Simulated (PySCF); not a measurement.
Spin–spin coupling calculation of C$_{8}$H$_{9}$N

System: C$_{8}$H$_{9}$N, SMILES C=Nc1ccc(C)cc1.
Method: B97-D/MINI indirect spin-spin coupling, non-relativistic, gas phase (PySCF 2.14.0).

The geometry comes from this level: GFN2-xTB. It belongs to a series of runs on one base structure; here: B97-D/MINI; aux def2-universal-jkfit. Figures and captions count atoms from 1; the log counts them from 0 in places.

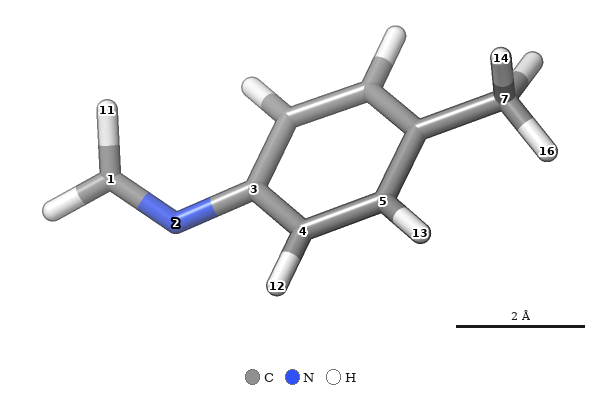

**Figure 1.** The structure (stick view, seen at a tilt; atoms are numbered from 1 in the order of the input). Bond lengths as drawn: C–C 1.38 to 1.50 Å, C–H 1.08 to 1.09 Å and C–N 1.25 to 1.38 Å.

**Summary**

```json
{"quantity": "outcome", "value": "converged"}
{"quantity": "total energy", "value": "−361.718233 hartree"}
{"quantity": "HOMO", "value": "−7.15 eV"}
{"quantity": "LUMO", "value": "−3.98 eV"}
{"quantity": "dipole moment", "value": "1.41 D"}
{"quantity": "hardware", "value": "1 CPU thread, shared host"}
{"quantity": "wall time", "value": "7 s"}
{"quantity": "peak memory", "value": "0.41 GiB"}
```

**Notes**

Settings chosen away from the usual ones: B97-D/MINI; aux def2-universal-jkfit.

**Input**
```
{"job": {"kind": "j", "xc": "B97-D", "basis": "MINI", "scf": {"aux": "def2-universal-jkfit"}}, "charge": 0, "multiplicity": 1}
C      3.529634    -0.123505    -0.316932
N      2.561209    -0.883384    -0.074864
C      1.238546    -0.487927    -0.183513
C      0.322788    -1.379180    -0.743846
C     -1.013657    -1.047585    -0.814873
C     -1.483464     0.158553    -0.303508
C     -2.937591     0.508618    -0.394023
C     -0.571370     1.031003     0.275797
C      0.773974     0.722747     0.329600
H      4.528733    -0.503393    -0.157090
H      3.442070     0.898293    -0.699174
H      0.683355    -2.317406    -1.136695
H     -1.712052    -1.738972    -1.264881
H     -3.156514     0.931342    -1.375432
H     -3.210970     1.243899     0.359050
H     -3.557183    -0.376423    -0.265726
H     -0.917493     1.967389     0.690517
H      1.471225     1.402247     0.799179
```

The first line tells a small driver script what to run in PySCF; the rest is the geometry in Å.

Launch command:
```bash
OMP_NUM_THREADS=1 python <driver script> task.json out
```

**The program's output**
```
final grid: 149008 points
cycle   1  E = -361.6909226464  dE =  1.571e+00  |g| = 2.744e-01  |ddm| = 7.063e+00
cycle   2  E = -361.6150046901  dE =  7.592e-02  |g| = 5.647e-01  |ddm| = 1.288e+00
cycle   3  E = -361.7144624352  dE = -9.946e-02  |g| = 1.069e-01  |ddm| = 8.675e-01
cycle   4  E = -361.7178353827  dE = -3.373e-03  |g| = 3.148e-02  |ddm| = 2.096e-01
cycle   5  E = -361.7181582147  dE = -3.228e-04  |g| = 1.375e-02  |ddm| = 8.253e-02
cycle   6  E = -361.7182283880  dE = -7.017e-05  |g| = 3.635e-03  |ddm| = 2.816e-02
cycle   7  E = -361.7182329475  dE = -4.560e-06  |g| = 6.715e-04  |ddm| = 6.840e-03
cycle   8  E = -361.7182330847  dE = -1.372e-07  |g| = 2.599e-04  |ddm| = 1.563e-03
cycle   9  E = -361.7182331083  dE = -2.361e-08  |g| = 9.503e-05  |ddm| = 6.159e-04
cycle  10  E = -361.7182331117  dE = -3.438e-09  |g| = 1.851e-05  |ddm| = 1.960e-04
cycle  11  E = -361.7182331118  dE = -6.025e-11  |g| = 1.477e-05  |ddm| = 5.892e-05
converged SCF energy = -361.7182331118

Indirect spin-spin couplings (Hz)
  i      j    bonds     total        FC       PSO       DSO        SD
  0 C    9 H    1     94.133    93.400    -0.195     0.928         -
  0 C   10 H    1     77.201    76.581    -0.375     0.994         -
  0 C   11 H    4     -0.926    -0.719     0.042    -0.249         -
  0 C   12 H    5      0.151     0.415     0.004    -0.267         -
  0 C   13 H    7      0.685     0.822     0.001    -0.138         -
  0 C   17 H    4     -0.751    -0.817    -0.133     0.198         -
  1 N    9 H    2     -4.890    -6.893     1.850     0.154         -
  1 N   10 H    2      3.127     0.969     1.964     0.194         -
  1 N   11 H    3     -0.064     0.032    -0.019    -0.077         -
  1 N   12 H    4     -0.207    -0.313     0.001     0.105         -
  1 N   13 H    6     -0.458    -0.550     0.022     0.070         -
  1 N   16 H    4      0.224     0.060     0.048     0.116         -
  1 N   17 H    3      0.044    -0.143     0.210    -0.024         -
  2 C    9 H    3      8.285     8.865    -0.096    -0.484         -
  2 C   10 H    3      3.923     4.019    -0.186     0.090         -
  2 C   11 H    2     -3.952    -2.907    -0.961    -0.084         -
  2 C   12 H    3      3.889     4.310    -0.046    -0.375         -
  2 C   13 H    5      1.242     1.403     0.006    -0.168         -
  2 C   15 H    5      0.325     0.509     0.005    -0.189         -
  2 C   16 H    3      3.520     3.934    -0.041    -0.373         -
  2 C   17 H    2     -3.766    -2.657    -1.035    -0.074         -
  3 C    9 H    4     -1.178    -0.960     0.070    -0.288         -
  3 C   10 H    4     -0.607    -0.477     0.068    -0.198         -
  3 C   11 H    1     87.891    86.605     0.073     1.213         -
  3 C   12 H    2     -3.320    -1.898    -1.212    -0.210         -
  3 C   13 H    4     -1.400    -1.168    -0.019    -0.212         -
  3 C   14 H    4     -0.192     0.094     0.004    -0.290         -
  3 C   15 H    4     -0.616    -0.421    -0.005    -0.190         -
  3 C   16 H    4     -1.612    -1.223     0.006    -0.394         -
  3 C   17 H    3      2.346     2.841    -0.050    -0.445         -
  4 C   10 H    5     -0.212    -0.016    -0.029    -0.168         -
  4 C   11 H    2     -3.653    -2.222    -1.202    -0.230         -
  4 C   12 H    1     88.038    86.737     0.099     1.202         -
  4 C   13 H    3      1.638     1.833    -0.115    -0.080         -
  4 C   14 H    3      3.406     3.795    -0.015    -0.374         -
  4 C   15 H    3      1.786     1.857    -0.193     0.122         -
  4 C   16 H    3      3.100     3.620    -0.066    -0.454         -
  4 C   17 H    4     -1.454    -1.073     0.009    -0.391         -
  5 C    9 H    6     -0.518    -0.282    -0.015    -0.221         -
  5 C   11 H    3      3.497     3.976    -0.073    -0.405         -
  5 C   12 H    2     -3.516    -2.249    -1.122    -0.144         -
  5 C   13 H    2     -5.755    -5.889     0.112     0.023         -
  5 C   14 H    2     -4.196    -4.064    -0.121    -0.011         -
  5 C   15 H    2     -4.564    -4.489    -0.072    -0.004         -
  5 C   16 H    2     -3.612    -2.314    -1.149    -0.149         -
  5 C   17 H    3      3.418     3.904    -0.088    -0.397         -
  6 C   11 H    4     -0.227     0.013     0.042    -0.282         -
  6 C   12 H    3      1.612     1.654    -0.100     0.058         -
  6 C   13 H    1     66.429    65.456     0.116     0.857         -
  6 C   14 H    1     68.542    67.570     0.117     0.855         -
  6 C   15 H    1     68.194    67.224     0.115     0.855         -
  6 C   16 H    3      1.674     1.737    -0.112     0.050         -
  6 C   17 H    4     -0.232     0.010     0.035    -0.277         -
  7 C   11 H    4     -1.534    -1.149     0.012    -0.396         -
  7 C   12 H    3      3.096     3.617    -0.066    -0.454         -
  7 C   13 H    3      1.858     2.101    -0.094    -0.150         -
  7 C   14 H    3      1.782     1.846    -0.214     0.151         -
  7 C   15 H    3      3.178     3.548    -0.025    -0.345         -
  7 C   16 H    1     87.939    86.639     0.094     1.205         -
  7 C   17 H    2     -3.547    -2.158    -1.184    -0.204         -
  8 C    9 H    4     -1.059    -0.894     0.116    -0.280         -
  8 C   11 H    3      2.547     3.042    -0.047    -0.448         -
  8 C   12 H    4     -1.546    -1.164     0.009    -0.392         -
  8 C   13 H    4     -1.457    -1.226    -0.011    -0.220         -
  8 C   14 H    4     -0.472    -0.281    -0.004    -0.187         -
  8 C   15 H    4     -0.340    -0.057    -0.005    -0.279         -
  8 C   16 H    2     -3.256    -1.886    -1.173    -0.197         -
  8 C   17 H    1     88.193    86.860     0.082     1.251         -
  9 H   10 H    2     -0.131     1.997     0.597    -2.724         -
  9 H   11 H    5     -0.322     0.343     0.075    -0.740         -
  9 H   12 H    6     -0.843    -0.080     0.137    -0.900         -
  9 H   13 H    8     -0.689    -0.194     0.102    -0.596         -
  9 H   14 H    8     -0.541    -0.032     0.108    -0.617         -
  9 H   15 H    8     -0.602    -0.077     0.112    -0.637         -
  9 H   16 H    6     -0.758    -0.011     0.143    -0.890         -
  9 H   17 H    5     -0.477     0.160     0.091    -0.727         -
 10 H   11 H    5     -0.687     0.109     0.162    -0.958         -
 10 H   12 H    6     -0.776    -0.054     0.136    -0.858         -
 10 H   13 H    8     -0.227     0.022     0.040    -0.289         -
 10 H   14 H    8     -0.317     0.009     0.080    -0.407         -
 10 H   15 H    8     -0.467     0.002     0.117    -0.586         -
 10 H   16 H    6     -0.203     0.069     0.040    -0.313         -
 10 H   17 H    5      1.190    -0.130    -0.379     1.699         -
 11 H   12 H    3      3.181     3.597    -0.290    -0.126         -
 11 H   13 H    5     -0.442     0.295     0.170    -0.907         -
 11 H   14 H    5     -0.753     0.220     0.242    -1.215         -
 11 H   15 H    5     -0.453     0.136     0.138    -0.727         -
 11 H   16 H    5     -1.012     0.411     0.308    -1.732         -
 11 H   17 H    4     -0.873     0.618     0.325    -1.817         -
 12 H   13 H    4     -0.747    -0.671    -0.048    -0.027         -
 12 H   14 H    4     -1.440    -0.289     0.284    -1.435         -
 12 H   15 H    4      0.706    -0.286    -0.369     1.361         -
 12 H   16 H    4     -1.012     0.493     0.299    -1.803         -
 12 H   17 H    5     -1.024     0.392     0.301    -1.717         -
 13 H   14 H    2    -10.022    -8.649     0.667    -2.040         -
 13 H   15 H    2    -10.370    -9.013     0.668    -2.024         -
 13 H   16 H    4     -1.079    -0.710     0.043    -0.412         -
 13 H   17 H    5     -0.480     0.298     0.178    -0.956         -
 14 H   15 H    2     -9.251    -7.804     0.667    -2.114         -
 14 H   16 H    4      0.942    -0.234    -0.422     1.597         -
 14 H   17 H    5     -0.467     0.090     0.124    -0.681         -
 15 H   16 H    4     -1.481    -0.426     0.252    -1.306         -
 15 H   17 H    5     -0.686     0.254     0.225    -1.164         -
 16 H   17 H    3      3.138     3.494    -0.315    -0.041         -
```

Hardware: one thread of Arm Neoverse V2. The machine was shared with other jobs.
